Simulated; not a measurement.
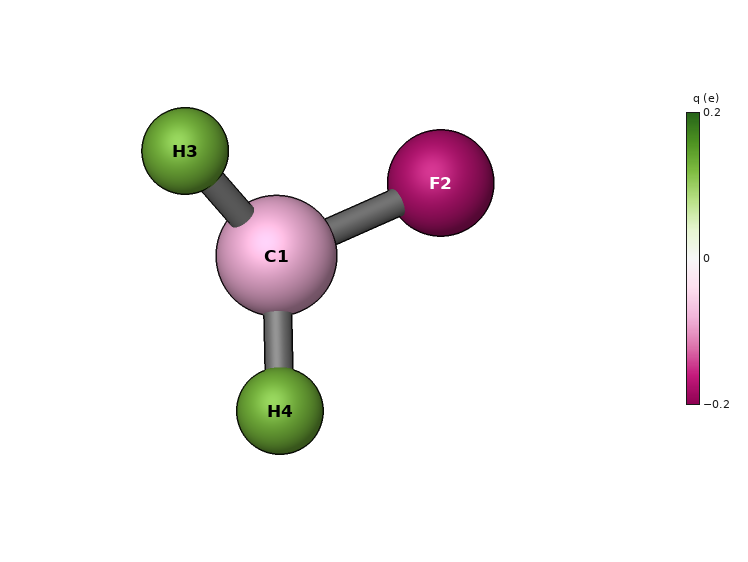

Atoms are coloured by their Mulliken charges. Charge 0, doublet. Computed geometry: PBE0-D4/def2-TZVP optimisation. Level of theory: UKS PBE0-D4/def2-TZVP.

Give the Mulliken charges atom by atom.

```tsv
atom	value (e)
C1	−0.09
F2	−0.17
H3	0.13
H4	0.13
```

Mulliken values depend strongly on the basis set and can even reverse the polarity of a bond.

The PBE0-D4/def2-TZVP relaxation behind this (4 atoms in its input) took 0.95 s (wall time) on 8 threads of Arm Neoverse V1. The host was shared, so the time is rough. The program was a development build.
